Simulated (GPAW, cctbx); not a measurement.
# MnO₂: does the functional change the density? PBE, LDA and revPBE

MnO₂, tetragonal, space group P4₂/mnm (No. 136), a = 4.469 Å and c = 2.896 Å. The same cell was run with PBE, LDA and revPBE in GPAW, and the bars show how far three structure factors of the conventional cell lie from those by PBE. The cell and the atoms were relaxed with PBE first. The run is spin-polarised and started ferromagnetic. Core electrons are frozen as in free atoms.

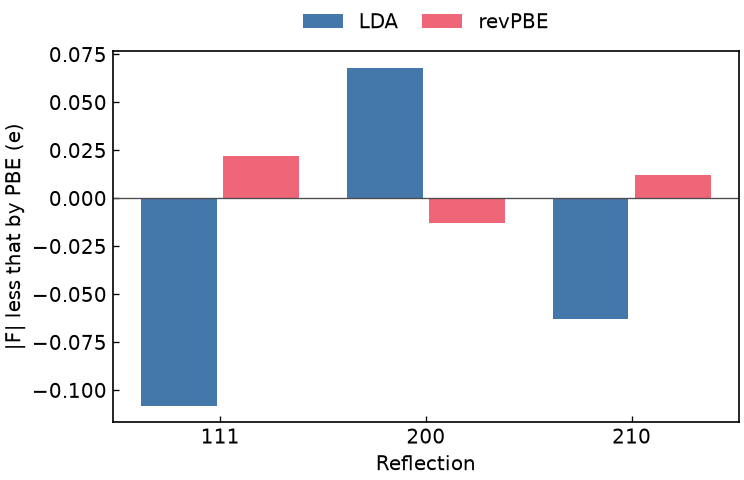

| functional | F(111) (e) | F(200) (e) | F(210) (e) |
| --- | --- | --- | --- |
| PBE | 18.527 | 19.669 | 12.028 |
| LDA | 18.419 | 19.737 | 11.965 |
| revPBE | 18.549 | 19.656 | 12.040 |

The largest difference is −0.108 e, by LDA on 111. For comparison, bonding itself changes |F| of 111 by 0.771 e with PBE, so the choice of functional is a small correction to it.

Unless a measurement is named, the values are calculated.

Measured cost of the runs behind these results (MnO2), on shared hosts:

| program | run | level | atoms | k-mesh | cutoff | hardware | runs | wall time |
| --- | --- | --- | --- | --- | --- | --- | --- | --- |
| GPAW | SCF and density | PBE, spin-polarised | 6 | 7×4×4 | 550 eV | 4 MPI ranks of Arm Neoverse V1 | 1 | 30 s |
| cctbx | structure factors | – | – | – | – | 1 thread of Arm Neoverse V1 | 3 | 0.28 to 0.31 s each |
| GPAW | SCF and density | LDA, spin-polarised | 6 | 7×4×4 | 550 eV | 4 MPI ranks of Arm Neoverse V1 | 1 | 29 s |
| GPAW | SCF and density | revPBE, spin-polarised | 6 | 7×4×4 | 550 eV | 4 MPI ranks of Arm Neoverse V1 | 1 | 30 s |

Each time is that of one step. Some steps read the files of earlier runs, which need not all be listed here.
